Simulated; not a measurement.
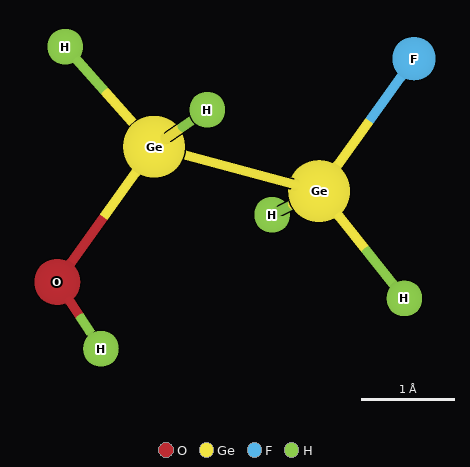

*The structure as given in the input (ball-and-stick view, seen at a tilt). Sticks mark near contacts.*

Bond lengths as drawn: F–Ge 1.77 Å, Ge–Ge 2.45 Å, Ge–H 1.55 to 1.56 Å, Ge–O 1.81 Å and H–O 0.97 Å.

**Ge₂H₅OF: geometry relaxation (part 1 of 2)**

Ge₂H₅OF, SMILES [OH][GeH2][GeH2][F], computed with RHF/def2-SVP.

### The program's output
```
The last accepted step is kept in [file] (removed where the run ends without a failure and the disk answers)
Engine: dft, aarch64-unknown-linux-gnu
Functional definition: HF
  exchange = exact_x
  correlation = 0
1229 factors; integrals over basis functions are off by at most 3.4e-4 eV
mean field evaluation 1: about -117748.6573 eV, gradient 4.3e1 eV
mean field evaluation 2: about -117748.6946 eV, gradient 4.3e1 eV
mean field evaluation 4: about -117752.4465 eV, gradient 2.7e0 eV
mean field evaluation 8: about -117752.4822 eV, gradient 1.2e-4 eV
mean field -117752.48223501 eV, -4327.3239066376 hartree, gradient 2.0e-5 eV, S^2 0.000000; 0 other end points of the search recorded, 0 dependent functions left out
the calculation of the forces begins
reference -117752.48223501 eV, -4327.3239066376 hartree; 43, 43 occupied and 74, 74 virtual orbitals, 1229 factors
relax step   1: F+E_penalty+E_count = -117752.48223501 eV  Δ(F+E_penalty+E_count) = +0.000e0 eV  max|allowed force component| = 1.469e0 eV/Å  Δτ_max = 0.0000 Å  (35 SCF iters, accepted)
these checks for a lower state are left out or cut short: starts, cluster_reference, orbital_swaps, neighbouring_geometries, increment
1229 factors; integrals over basis functions are off by at most 3.3e-4 eV
mean field evaluation 16: about -117752.5450 eV, gradient 3.4e-3 eV
mean field -117752.54500660 eV, -4327.3262134510 hartree, gradient 3.6e-5 eV, S^2 0.000000; 0 other end points of the search recorded, 0 dependent functions left out
[... from here on the field's lines of each further geometry are left out, up to the last ...]
relax step   2: F+E_penalty+E_count = -117752.54500660 eV  Δ(F+E_penalty+E_count) = -6.277e-2 eV  max|allowed force component| = 4.992e-1 eV/Å  Δτ_max = 0.1062 Å  (34 SCF iters, accepted)
relax step   3: F+E_penalty+E_count = -117752.57019887 eV  Δ(F+E_penalty+E_count) = -2.519e-2 eV  max|allowed force component| = 3.327e-1 eV/Å  Δτ_max = 0.0739 Å  (33 SCF iters, accepted)
relax step   4: F+E_penalty+E_count = -117752.57698756 eV  Δ(F+E_penalty+E_count) = -6.789e-3 eV  max|allowed force component| = 3.334e-1 eV/Å  Δτ_max = 0.0791 Å  (34 SCF iters, accepted)
relax step   5: F+E_penalty+E_count = -117752.57881737 eV  Δ(F+E_penalty+E_count) = -1.830e-3 eV  max|allowed force component| = 3.349e-1 eV/Å  Δτ_max = 0.0624 Å  (33 SCF iters, accepted)
relax step   6: F+E_penalty+E_count = -117752.58540692 eV  Δ(F+E_penalty+E_count) = -6.590e-3 eV  max|allowed force component| = 5.697e-2 eV/Å  Δτ_max = 0.0832 Å  (24 SCF iters, accepted)
relax step   7: F+E_penalty+E_count = -117752.58679611 eV  Δ(F+E_penalty+E_count) = -1.389e-3 eV  max|allowed force component| = 2.721e-2 eV/Å  Δτ_max = 0.0728 Å  (33 SCF iters, accepted)
relax step   8: F+E_penalty+E_count = -117752.50520938 eV  Δ(F+E_penalty+E_count) = +8.159e-2 eV  max|allowed force component| = 1.943e0 eV/Å  Δτ_max = 0.1953 Å  (30 SCF iters, rejected (line search))
relax step   9: F+E_penalty+E_count = -117752.58858667 eV  Δ(F+E_penalty+E_count) = -1.791e-3 eV  max|allowed force component| = 1.009e-1 eV/Å  Δτ_max = 0.0969 Å  (31 SCF iters, accepted)
relax step  10: F+E_penalty+E_count = -117752.57866344 eV  Δ(F+E_penalty+E_count) = +9.923e-3 eV  max|allowed force component| = 8.238e-1 eV/Å  Δτ_max = 0.0975 Å  (31 SCF iters, rejected (line search))
relax step  11: F+E_penalty+E_count = -117752.59066571 eV  Δ(F+E_penalty+E_count) = -2.079e-3 eV  max|allowed force component| = 6.138e-2 eV/Å  Δτ_max = 0.0487 Å  (23 SCF iters, accepted)
relax step  12: F+E_penalty+E_count = -117752.59311982 eV  Δ(F+E_penalty+E_count) = -2.454e-3 eV  max|allowed force component| = 8.975e-2 eV/Å  Δτ_max = 0.0500 Å  (24 SCF iters, accepted)
relax step  13: F+E_penalty+E_count = -117752.59561731 eV  Δ(F+E_penalty+E_count) = -2.497e-3 eV  max|allowed force component| = 3.881e-1 eV/Å  Δτ_max = 0.0732 Å  (24 SCF iters, accepted)
relax step  14: F+E_penalty+E_count = -117752.60628712 eV  Δ(F+E_penalty+E_count) = -1.067e-2 eV  max|allowed force component| = 1.323e-1 eV/Å  Δτ_max = 0.1125 Å  (30 SCF iters, accepted)
relax step  15: F+E_penalty+E_count = -117752.60779731 eV  Δ(F+E_penalty+E_count) = -1.510e-3 eV  max|allowed force component| = 5.237e-1 eV/Å  Δτ_max = 0.1687 Å  (29 SCF iters, accepted)
relax step  16: F+E_penalty+E_count = -117752.62415095 eV  Δ(F+E_penalty+E_count) = -1.635e-2 eV  max|allowed force component| = 5.553e-2 eV/Å  Δτ_max = 0.1349 Å  (29 SCF iters, accepted)
relax step  17: F+E_penalty+E_count = -117752.62445122 eV  Δ(F+E_penalty+E_count) = -3.003e-4 eV  max|allowed force component| = 4.890e-2 eV/Å  Δτ_max = 0.0098 Å  (25 SCF iters, accepted)
relax step  18: F+E_penalty+E_count = -117752.59905688 eV  Δ(F+E_penalty+E_count) = +2.539e-2 eV  max|allowed force component| = 1.571e0 eV/Å  Δτ_max = 0.1158 Å  (30 SCF iters, rejected (line search))
relax step  19: F+E_penalty+E_count = -117752.62608339 eV  Δ(F+E_penalty+E_count) = -1.632e-3 eV  max|allowed force component| = 1.725e-2 eV/Å  Δτ_max = 0.0538 Å  (24 SCF iters, accepted)
relax step  20: F+E_penalty+E_count = -117752.62636350 eV  Δ(F+E_penalty+E_count) = -2.801e-4 eV  max|allowed force component| = 4.057e-3 eV/Å  Δτ_max = 0.0243 Å  (24 SCF iters, accepted)
relax step  21: F+E_penalty+E_count = -117752.62645110 eV  Δ(F+E_penalty+E_count) = -8.760e-5 eV  max|allowed force component| = 3.697e-2 eV/Å  Δτ_max = 0.0248 Å  (24 SCF iters, accepted)
relax step  22: F+E_penalty+E_count = -117752.62648359 eV  Δ(F+E_penalty+E_count) = -3.249e-5 eV  max|allowed force component| = 1.568e-2 eV/Å  Δτ_max = 0.0053 Å  (25 SCF iters, accepted)
relax step  23: F+E_penalty+E_count = -117752.62651126 eV  Δ(F+E_penalty+E_count) = -2.767e-5 eV  max|allowed force component| = 2.815e-2 eV/Å  Δτ_max = 0.0156 Å  (24 SCF iters, accepted)
relax step  24: F+E_penalty+E_count = -117752.62652260 eV  Δ(F+E_penalty+E_count) = -1.134e-5 eV  max|allowed force component| = 9.677e-3 eV/Å  Δτ_max = 0.0017 Å  (25 SCF iters, accepted)
the calculation of the forces begins
reference -117752.62652698 eV, -4327.3292092695 hartree; 43, 43 occupied and 74, 74 virtual orbitals, 1229 factors
relax step  25: F+E_penalty+E_count = -117752.62652698 eV  Δ(F+E_penalty+E_count) = -4.378e-6 eV  max|allowed force component| = 5.866e-4 eV/Å  Δτ_max = 0.0014 Å  (24 SCF iters, accepted)
1229 factors; integrals over basis functions are off by at most 7.5e-4 eV
mean field evaluation 160: about -117752.6265 eV, gradient 3.1e-5 eV
```

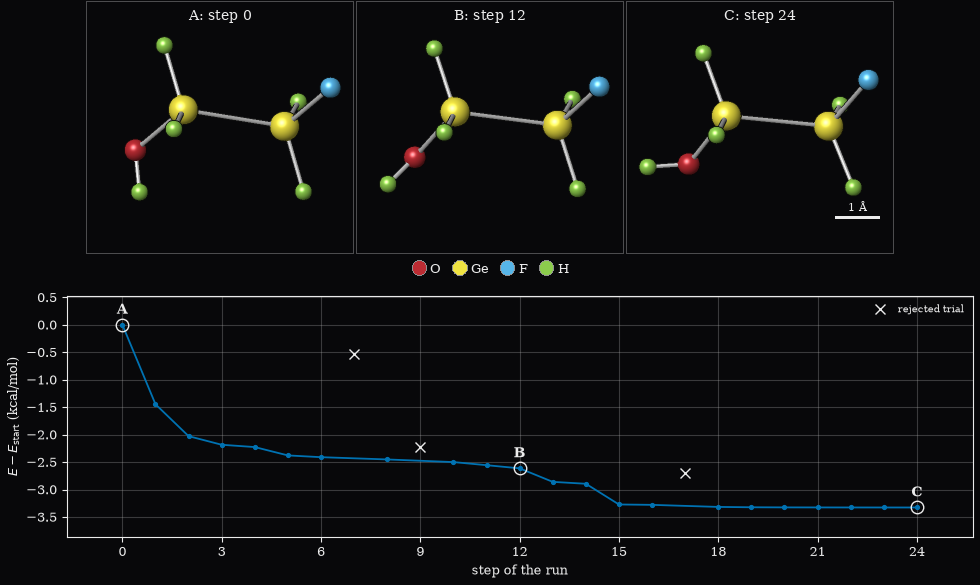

*Frames of the relaxation (ball-and-stick view, seen at a tilt) above the curves, on which the letters mark them (the first geometry is step 0 here and step 1 in the log).*

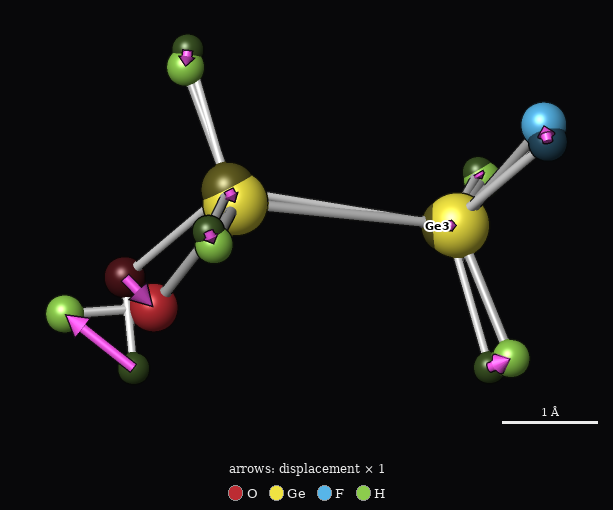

*Start (faint) and end (solid) with the displacements as pink arrows, at true length (ball-and-stick view, seen at a tilt). The two geometries are laid on each other by the best rigid fit.*

H5 moves most after the best rigid fit: 0.93 Å. By element the largest moves are H 0.93 Å, O 0.44 Å, F 0.20 Å, Ge 0.16 Å. Among the contacts that change: O1–Ge2 1.812 → 1.774 Å, Ge3–F4 1.772 → 1.740 Å, O1–H5 0.975 → 0.945 Å, Ge3–H8 1.557 → 1.529 Å. Among the angles that change: Ge2–O1–H5 110.8° → 117.6°, O1–Ge2–H7 103.5° → 109.8°, O1–Ge2–Ge3 108.2° → 103.2°. Over 24 geometry steps the energy falls by 3.33 kcal/mol. The largest force component goes from 1.5 to 0.00059 eV/Å. The line search rejected the trial steps at points 7, 9, 17 (counted from 0) and went back. (Atoms are counted from 1 in the order of the input.)

```
mean field -117752.62652698 eV, -4327.3292092695 hartree, gradient 1.9e-5 eV, S^2 0.000000; 1 other end points of the search recorded, 0 dependent functions left out
the calculation of the forces begins
reference -117752.62652698 eV, -4327.3292092695 hartree; 43, 43 occupied and 74, 74 virtual orbitals, 1229 factors
Total energy: -117752.62652698 eV, -4327.3292092695 hartree
Atom 0 at    -0.590209     1.839638    -0.621849 Å, force    -0.000284    -0.000110    -0.000443 eV/Å
Atom 1 at     0.465796     0.788698     0.341512 Å, force     0.000033    -0.000587     0.000021 eV/Å
Atom 2 at    -0.331277    -1.457595    -0.208669 Å, force     0.000139     0.000090     0.000185 eV/Å
Atom 3 at     0.663599    -2.553164     0.706558 Å, force     0.000010    -0.000041    -0.000009 eV/Å
Atom 4 at    -0.453359     2.772457    -0.560555 Å, force     0.000116     0.000424     0.000261 eV/Å
Atom 5 at     0.304747     1.116775     1.832399 Å, force    -0.000047     0.000191     0.000086 eV/Å
Atom 6 at     1.928913     1.006225    -0.068732 Å, force     0.000156     0.000074    -0.000054 eV/Å
Atom 7 at    -1.769009    -1.723471     0.238788 Å, force    -0.000081    -0.000101    -0.000026 eV/Å
Atom 8 at    -0.130700    -1.835863    -1.676553 Å, force    -0.000042     0.000059    -0.000020 eV/Å
Dipole moment:    -0.040440     0.507539    -0.064997 e Å
```

### Trajectory as extended XYZ (Å, eV, eV/Å), 25 frames, from step=1 to step=25
```
9
Properties=species:S:1:pos:R:3:forces:R:3 step=1 energy=-117752.48224
O    -0.2205    2.0692   -0.6976   -1.3212  -0.6176   1.2496
Ge    0.6272    0.8281    0.3138    0.2800   0.7344  -0.2733
Ge   -0.3289   -1.3683   -0.2054   -0.0289  -0.7845   0.1255
F     0.4922   -2.5565    0.8212   -0.4459   0.6768  -0.5575
H    -1.1437    2.1826   -0.4053    1.4692   0.0191  -0.6410
H     0.4900    1.1566    1.8308   -0.0206  -0.0434  -0.4479
H     2.1011    0.9339   -0.1441   -0.3376  -0.0837   0.1657
H    -1.8432   -1.4729    0.1428    0.4516  -0.0023  -0.0798
H    -0.0857   -1.8191   -1.6733   -0.0465   0.1012   0.4587
9
Properties=species:S:1:pos:R:3:forces:R:3 step=2 energy=-117752.54501
O    -0.2606    2.0009   -0.6790   -0.1979  -0.1408   0.4992
Ge    0.6647    0.8200    0.3067   -0.4785   0.2071  -0.3723
Ge   -0.3537   -1.3504   -0.2427    0.4240  -0.1807   0.4312
F     0.4801   -2.4524    0.8385   -0.2164   0.0700  -0.2719
H    -1.1375    2.1675   -0.3426    0.4654   0.0277  -0.2612
H     0.4920    1.1684    1.7910    0.0488  -0.0368   0.0031
H     2.1256    0.9129   -0.1273   -0.0439   0.0272  -0.0150
H    -1.8405   -1.4757    0.1054    0.0134   0.0426  -0.0317
H    -0.0817   -1.8377   -1.6670   -0.0149  -0.0163   0.0187
9
Properties=species:S:1:pos:R:3:forces:R:3 step=3 energy=-117752.57020
O    -0.2548    2.0376   -0.6743   -0.0363  -0.2782   0.3327
Ge    0.6419    0.8258    0.2923   -0.2864   0.2458  -0.2367
Ge   -0.3334   -1.3690   -0.2249    0.2456  -0.2850   0.2903
F     0.4655   -2.5233    0.8236   -0.1280   0.2283  -0.1959
H    -1.1208    2.2341   -0.3391    0.2139   0.0487  -0.1572
H     0.4742    1.1716    1.7739    0.0299  -0.0285   0.0869
H     2.0998    0.9176   -0.1389    0.0383   0.0265  -0.0363
H    -1.8176   -1.4873    0.1172   -0.0823   0.0445  -0.0085
H    -0.0664   -1.8533   -1.6469    0.0053  -0.0020  -0.0755
9
Properties=species:S:1:pos:R:3:forces:R:3 step=4 energy=-117752.57699
O    -0.2576    2.0375   -0.6533    0.0438  -0.1189   0.0756
Ge    0.6279    0.8207    0.3053   -0.3334   0.2195  -0.1033
Ge   -0.3331   -1.3795   -0.2143    0.1209  -0.1263   0.1610
F     0.4733   -2.5273    0.8250   -0.0660   0.1116  -0.0941
H    -1.1285    2.2972   -0.3861    0.2021  -0.1072   0.0418
H     0.5016    1.1604    1.7963    0.0134  -0.0328   0.0058
H     2.0755    0.8981   -0.1597    0.0679   0.0498  -0.0277
H    -1.8217   -1.5119    0.1116   -0.0436   0.0220  -0.0054
H    -0.0488   -1.8414   -1.6420   -0.0052  -0.0178  -0.0537
9
Properties=species:S:1:pos:R:3:forces:R:3 step=5 energy=-117752.57882
O    -0.2575    2.0088   -0.6799   -0.3349   0.2622  -0.0617
Ge    0.6124    0.8254    0.2911    0.3224  -0.3079   0.1007
Ge   -0.3235   -1.3900   -0.2125    0.0353   0.0216   0.0081
F     0.4695   -2.5331    0.8343   -0.0273   0.0380  -0.0308
H    -1.0869    2.3113   -0.3417    0.0372   0.0289  -0.0703
H     0.4773    1.1344    1.7878   -0.0271   0.0616   0.0063
H     2.0650    0.9458   -0.1658    0.0198  -0.0433   0.0446
H    -1.8170   -1.4867    0.1109   -0.0252  -0.0333   0.0043
H    -0.0508   -1.8621   -1.6415   -0.0002  -0.0277  -0.0012
9
Properties=species:S:1:pos:R:3:forces:R:3 step=6 energy=-117752.58541
O    -0.2815    2.0039   -0.6888    0.0079  -0.0278   0.0008
Ge    0.6120    0.8171    0.2825   -0.0570   0.0269   0.0287
Ge   -0.3263   -1.3998   -0.2167    0.0013  -0.0088  -0.0278
F     0.4797   -2.5276    0.8345    0.0083  -0.0005   0.0077
H    -1.0580    2.3807   -0.3061   -0.0086   0.0144   0.0066
H     0.4602    1.1611    1.7735    0.0096  -0.0201  -0.0375
H     2.0690    0.9281   -0.1585    0.0213  -0.0147   0.0008
H    -1.8192   -1.5276    0.1052    0.0139   0.0230   0.0051
H    -0.0475   -1.8821   -1.6428    0.0032   0.0075   0.0155
9
Properties=species:S:1:pos:R:3:forces:R:3 step=7 energy=-117752.58680
O    -0.3100    1.9814   -0.7013    0.0105  -0.0173  -0.0023
Ge    0.6015    0.8141    0.2762   -0.0203  -0.0272  -0.0012
Ge   -0.3220   -1.4086   -0.2198    0.0124  -0.0005   0.0158
F     0.4851   -2.5314    0.8375   -0.0011   0.0148  -0.0089
H    -1.0211    2.4379   -0.2806   -0.0102   0.0195   0.0101
H     0.4463    1.1604    1.7646   -0.0022   0.0001  -0.0114
H     2.0620    0.9287   -0.1571    0.0085   0.0013  -0.0003
H    -1.8137   -1.5329    0.1058    0.0014   0.0073  -0.0027
H    -0.0396   -1.8960   -1.6423    0.0010   0.0022   0.0007
```

The run behind this (9 atoms in its input) took 1.7 min of wall time on one thread of Arm Neoverse V2, with a peak memory of 0.29 GiB. Launch command: `dft run input.yaml --threads 1 --pin off --max-ram 2560MiB --backend cpu --events-out ev --progress --plain --runs-dir out`. The host was shared with other jobs. The program was a development build.
